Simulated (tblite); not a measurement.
**Geometry relaxation, with input and output: C2H8O4S2Si (part 1 of 2)**

C2H8O4S2Si, computed with GFN2-xTB geometry optimisation, gas phase (tblite 0.8.0).

It belongs to a series of runs on one base structure; here: H on C replaced by SO3H.

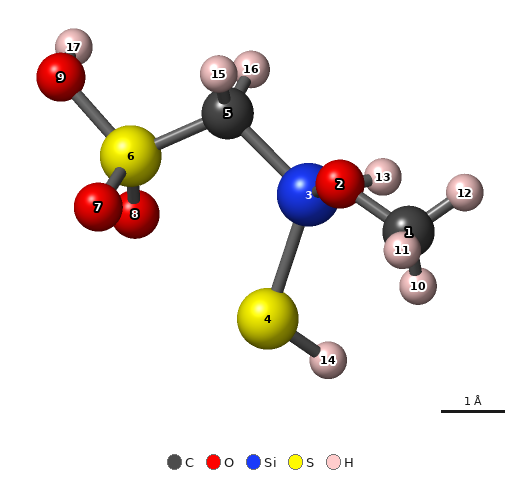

**Figure 1.** The starting structure (ball-and-stick view, seen at a tilt; atoms are numbered from 1 in the order of the input).

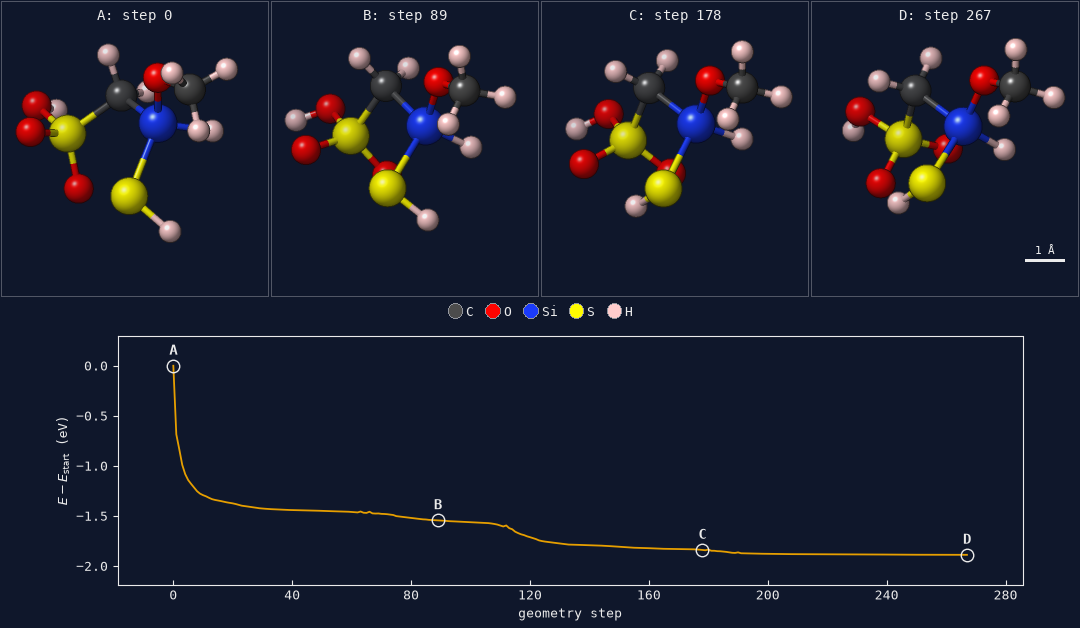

**Figure 2.** Frames of the relaxation (ball-and-stick view, seen at a tilt) above the curves, on which the letters mark them (steps are counted from 0).

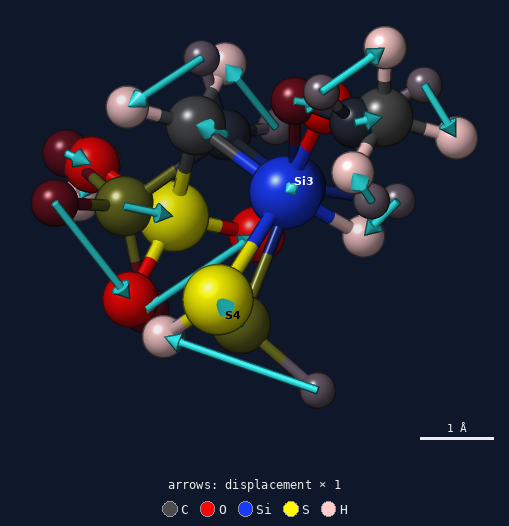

**Figure 3.** Start (faint) and end (solid) with the displacements as teal arrows, at true length (ball-and-stick view, seen at a tilt). The two geometries are laid on each other by the best rigid fit. The atom that moves furthest after the best rigid fit is H14 (2.29 Å). Largest moves by element: H 2.29 Å, O 2.03 Å, S 0.81 Å, C 0.64 Å, Si 0.19 Å. Among the contacts that change: O2–Si3 1.714 → 1.615 Å, S6–O7 1.523 → 1.435 Å, S6–O9 1.703 → 1.616 Å, S4–H14 1.410 → 1.323 Å. Among the angles that change: Si3–S4–H14 110.2° → 95.6°, Si3–C5–S6 112.6° → 98.3°, C1–O2–Si3 113.6° → 126.2°. Over 267 geometry steps the energy falls by 1.888 eV. The largest force component goes from 4.9 to 0.008 eV/Å. (Atoms are counted from 1 in the order of the input.)

These pictures come from the run below.

Input file:
```
{"job": {"kind": "relax", "xc": "GFN2-xTB", "basis": "xTB"}, "charge": 0, "multiplicity": 1}
C     -2.963500     0.602600     0.414300
O     -1.642100     0.795100     0.732100
Si    -0.594200    -0.375000     0.045000
S     -0.583800    -0.313400    -2.089900
C      1.081400    -0.109900     0.810400
S      2.331400     0.241700    -0.391900
O      1.960800     1.578800    -1.019400
O      2.420000    -0.724000    -1.504400
O      3.825500     0.460400     0.396500
H     -3.123100     0.012700    -0.503300
H     -3.445700     1.607400     0.366000
H     -3.445600     0.057300     1.237900
H     -1.108900    -1.712200     0.449400
H     -1.292000    -1.415400    -2.612900
H      1.031300     0.726100     1.570700
H      1.355900    -1.016800     1.385500
H      4.185700    -0.403600     0.704000
```

The first line tells a small driver script what to run in tblite; the rest is the geometry in Å.

Command:
```bash
OMP_NUM_THREADS=1 python <driver script> task.json out
```

Log:
```
step      E/eV     max force
  0    -894.45621    6.164
  1    -895.14094    2.451
  2    -895.29014    1.259
  3    -895.44599    1.238
  4    -895.53864    0.860
  5    -895.59779    0.698
  6    -895.63660    0.596
  7    -895.67327    0.654
  8    -895.70925    0.574
  9    -895.73336    0.427
 10    -895.74830    0.269
 11    -895.75976    0.362
 12    -895.77469    0.353
 13    -895.78793    0.244
 14    -895.79575    0.167
 15    -895.80114    0.207
 16    -895.80715    0.240
 17    -895.81386    0.229
 18    -895.82023    0.210
 19    -895.82534    0.218
 20    -895.83027    0.187
 21    -895.83693    0.193
 22    -895.84567    0.234
 23    -895.85329    0.186
 24    -895.85786    0.152
 25    -895.86158    0.182
 26    -895.86557    0.187
 27    -895.86987    0.220
 28    -895.87453    0.230
 29    -895.87903    0.193
 30    -895.88201    0.125
 31    -895.88416    0.108
 32    -895.88638    0.105
 33    -895.88808    0.119
 34    -895.88961    0.100
 35    -895.89121    0.119
 36    -895.89279    0.109
 37    -895.89414    0.099
 38    -895.89524    0.083
 39    -895.89621    0.136
 40    -895.89714    0.083
 41    -895.89811    0.082
 42    -895.89919    0.047
 43    -895.89975    0.057
 44    -895.90034    0.052
 45    -895.90084    0.060
 46    -895.90141    0.063
 47    -895.90206    0.064
 48    -895.90288    0.077
 49    -895.90387    0.079
 50    -895.90507    0.091
 51    -895.90641    0.102
 52    -895.90766    0.105
 53    -895.90851    0.123
 54    -895.90911    0.137
 55    -895.90987    0.059
 56    -895.91080    0.059
 57    -895.91158    0.056
 58    -895.91262    0.114
 59    -895.91375    0.150
 60    -895.91575    0.120
 61    -895.91807    0.114
 62    -895.92067    0.116
 63    -895.91146    0.911
 64    -895.92375    0.145
 65    -895.92536    0.122
 66    -895.91355    1.168
 67    -895.93005    0.120
 68    -895.93184    0.085
 69    -895.93101    0.642
 70    -895.93491    0.113
 71    -895.93607    0.144
 72    -895.93849    0.583
 73    -895.94274    0.202
 74    -895.94648    0.127
 75    -895.95754    0.163
 76    -895.96123    0.220
 77    -895.96535    0.142
 78    -895.96927    0.209
 79    -895.97288    0.188
 80    -895.97550    0.205
 81    -895.97886    0.258
 82    -895.98267    0.246
 83    -895.98633    0.166
 84    -895.98960    0.253
 85    -895.99115    0.263
 86    -895.99498    0.105
 87    -895.99649    0.117
 88    -895.99789    0.164
 89    -895.99908    0.182
 90    -896.00056    0.145
 91    -896.00338    0.091
 92    -896.00575    0.108
 93    -896.00821    0.101
 94    -896.00918    0.241
 95    -896.01082    0.136
 96    -896.01237    0.079
 97    -896.01412    0.067
 98    -896.01611    0.093
 99    -896.01770    0.094
100    -896.01932    0.095
101    -896.02066    0.109
102    -896.02189    0.092
103    -896.02307    0.080
104    -896.02431    0.090
105    -896.02553    0.109
106    -896.02736    0.089
107    -896.03096    0.138
108    -896.03581    0.235
109    -896.04191    0.270
110    -896.05175    0.354
111    -896.06093    0.351
112    -896.05067    1.022
113    -896.07764    0.235
114    -896.08841    0.276
115    -896.11298    0.794
116    -896.12702    0.222
117    -896.13919    0.280
118    -896.14720    0.551
119    -896.15926    0.176
120    -896.16784    0.170
121    -896.17761    0.272
122    -896.18671    0.337
123    -896.19963    0.273
124    -896.20646    0.311
125    -896.21144    0.146
126    -896.21500    0.155
127    -896.21899    0.160
128    -896.22306    0.142
129    -896.22686    0.127
130    -896.23089    0.146
131    -896.23453    0.138
132    -896.23871    0.152
133    -896.24161    0.089
134    -896.24278    0.094
135    -896.24347    0.136
136    -896.24421    0.135
137    -896.24513    0.148
138    -896.24645    0.114
139    -896.24729    0.075
140    -896.24822    0.070
141    -896.24910    0.068
142    -896.25007    0.072
143    -896.25111    0.096
144    -896.25233    0.098
145    -896.25377    0.086
146    -896.25543    0.084
147    -896.25732    0.094
148    -896.25931    0.132
149    -896.26149    0.128
150    -896.26331    0.184
151    -896.26550    0.107
152    -896.26745    0.140
153    -896.26991    0.142
154    -896.27159    0.126
155    -896.27313    0.066
156    -896.27385    0.151
157    -896.27426    0.132
158    -896.27529    0.076
159    -896.27641    0.124
160    -896.27768    0.160
161    -896.27904    0.133
162    -896.28057    0.113
163    -896.28214    0.090
164    -896.28249    0.248
165    -896.28388    0.096
166    -896.28433    0.066
167    -896.28488    0.032
168    -896.28503    0.030
169    -896.28517    0.029
170    -896.28527    0.033
171    -896.28552    0.038
172    -896.28594    0.050
173    -896.28667    0.072
174    -896.28762    0.083
175    -896.28878    0.081
176    -896.29027    0.105
177    -896.29237    0.142
178    -896.29516    0.185
179    -896.29827    0.148
180    -896.29124    0.530
181    -896.30332    0.125
182    -896.30351    0.308
183    -896.30729    0.140
184    -896.30830    0.323
185    -896.31153    0.162
186    -896.31442    0.133
187    -896.31927    0.203
188    -896.32356    0.213
189    -896.32504    0.316
190    -896.31943    0.499
191    -896.32828    0.085
192    -896.32910    0.097
193    -896.33033    0.098
194    -896.33093    0.100
195    -896.33195    0.055
196    -896.33230    0.065
197    -896.33272    0.070
198    -896.33312    0.056
199    -896.33362    0.069
200    -896.33442    0.077
201    -896.33529    0.071
202    -896.33599    0.065
203    -896.33633    0.063
204    -896.33656    0.025
205    -896.33671    0.027
206    -896.33684    0.037
207    -896.33693    0.046
208    -896.33704    0.040
209    -896.33714    0.035
210    -896.33723    0.020
211    -896.33730    0.022
212    -896.33737    0.025
213    -896.33743    0.018
214    -896.33748    0.024
215    -896.33753    0.025
216    -896.33758    0.022
217    -896.33761    0.021
218    -896.33765    0.018
219    -896.33769    0.018
220    -896.33776    0.020
221    -896.33785    0.024
222    -896.33798    0.028
223    -896.33817    0.044
224    -896.33844    0.032
225    -896.33864    0.110
226    -896.33888    0.030
227    -896.33907    0.039
228    -896.33925    0.066
229    -896.33938    0.066
230    -896.33957    0.062
231    -896.33977    0.032
232    -896.33982    0.124
233    -896.33994    0.073
234    -896.34013    0.031
235    -896.34027    0.048
236    -896.34049    0.084
237    -896.34068    0.060
238    -896.34085    0.140
239    -896.34109    0.071
240    -896.34136    0.024
241    -896.34151    0.165
242    -896.34176    0.046
243    -896.34194    0.033
244    -896.34220    0.143
245    -896.34238    0.021
246    -896.34248    0.024
247    -896.34249    0.195
248    -896.34278    0.030
249    -896.34289    0.036
250    -896.34305    0.090
251    -896.34315    0.056
252    -896.34323    0.027
253    -896.34341    0.017
254    -896.34355    0.057
255    -896.34360    0.021
256    -896.34366    0.017
257    -896.34371    0.029
258    -896.34375    0.031
259    -896.34381    0.030
260    -896.34385    0.017
261    -896.34387    0.027
262    -896.34390    0.021
263    -896.34392    0.011
264    -896.34395    0.018
265    -896.34396    0.016
266    -896.34396    0.011
267    -896.34397    0.009
```

Trajectory as extended XYZ (Å, eV, eV/Å), 13 of the 268 frames kept, from step=0 to step=267:
```
17
Properties=species:S:1:pos:R:3:forces:R:3 step=0 energy=-894.45621
C    -2.9635    0.6026    0.4143   -1.6350   0.5180   0.3000
O    -1.6421    0.7951    0.7321    2.3990  -1.6560  -1.0470
Si   -0.5942   -0.3750    0.0450   -1.4590   0.5990   0.1430
S    -0.5838   -0.3134   -2.0899   -0.3850  -0.4620  -0.6540
C     1.0814   -0.1099    0.8104    0.5400  -0.0070   2.2320
S     2.3314    0.2417   -0.3919   -0.3320   3.7790  -4.8580
O     1.9608    1.5788   -1.0194    1.0990  -3.1640   2.6510
O     2.4200   -0.7240   -1.5044    0.2900   0.2550   2.8650
O     3.8255    0.4604    0.3965   -1.5110  -1.5140  -0.1630
H    -3.1231    0.0127   -0.5033    0.0240   0.5050   0.2030
H    -3.4457    1.6074    0.3660    0.2180  -0.6850  -0.2670
H    -3.4456    0.0573    1.2379   -0.0320  -0.0080  -0.1030
H    -1.1089   -1.7122    0.4494    0.2420   0.2940  -0.0850
H    -1.2920   -1.4154   -2.6129    0.5180   0.8210   0.9190
H     1.0313    0.7261    1.5707    0.3330  -0.7230  -1.1170
H     1.3559   -1.0168    1.3855    0.0590   0.5120  -0.5340
H     4.1857   -0.4036    0.7040   -0.3690   0.9360  -0.4860
17
Properties=species:S:1:pos:R:3:forces:R:3 step=22 energy=-895.84567
C    -2.9915    0.6430    0.4365    0.0220  -0.0120   0.0210
O    -1.6047    0.5794    0.6301    0.2300  -0.0440  -0.0010
Si   -0.5506   -0.4497   -0.0336    0.0820  -0.0550  -0.0890
S    -0.5051   -0.2751   -2.1698    0.0350   0.1370   0.1190
C     1.0461   -0.0701    0.8838   -0.0870  -0.0140   0.1080
S     2.2269    0.2799   -0.3795   -0.0820  -0.0120  -0.1070
O     1.9423    1.5126   -1.0206   -0.0960   0.1200  -0.0250
O     2.4335   -0.8939   -1.1699   -0.0330  -0.1130   0.0180
O     3.5676    0.4580    0.4967    0.0790   0.0180   0.0720
H    -3.2694    0.1836   -0.5063   -0.0890  -0.0480  -0.1320
H    -3.3093    1.6820    0.4392    0.0590   0.1120   0.0220
H    -3.4715    0.1147    1.2550   -0.1420  -0.0870   0.0850
H    -0.8340   -1.8752    0.1918   -0.0470   0.0330   0.0460
H    -1.2236   -1.3699   -2.3865   -0.0630  -0.0830  -0.1000
H     1.0093    0.7710    1.5617    0.0050   0.0520  -0.0870
H     1.4418   -0.9410    1.3874   -0.0460   0.0040   0.0260
H     4.0850   -0.3374    0.3741    0.1740  -0.0080   0.0250
17
Properties=species:S:1:pos:R:3:forces:R:3 step=44 energy=-895.90034
C    -2.9691    0.6496    0.4595   -0.0320  -0.0170  -0.0130
O    -1.6036    0.4230    0.6863   -0.0260  -0.0010   0.0400
Si   -0.5412   -0.5501   -0.0404    0.0140   0.0370   0.0210
S    -0.5191   -0.1865   -2.1481    0.0110   0.0190  -0.0300
C     0.9975   -0.0593    0.9254    0.0440   0.0240  -0.0130
S     2.1882    0.1872   -0.3499    0.0120   0.0140  -0.0010
O     1.8864    1.3741   -1.0745    0.0210  -0.0260  -0.0170
O     2.4013   -1.0356   -1.0631   -0.0140  -0.0070   0.0180
O     3.5330    0.4394    0.5225   -0.0230  -0.0030  -0.0040
H    -3.2638    0.3103   -0.5325   -0.0030   0.0090  -0.0410
H    -3.1577    1.7195    0.5486    0.0020  -0.0150   0.0140
H    -3.5490    0.1120    1.2104   -0.0050  -0.0170   0.0090
H    -0.7593   -1.9903    0.1249   -0.0180   0.0090  -0.0060
H    -1.1793   -1.2842   -2.5156   -0.0130  -0.0150   0.0150
H     0.9066    0.8778    1.4557    0.0160   0.0010   0.0200
H     1.3914   -0.8342    1.5652   -0.0170  -0.0120  -0.0060
H     4.2308   -0.1408    0.2158    0.0300  -0.0020  -0.0070
```

The GFN2-xTB geometry optimisation behind this (17 atoms in its input) took 4.6 s of wall time on one thread of Arm Neoverse N1, with a peak memory of 0.18 GiB. The host was shared with other jobs, which can slow a run.
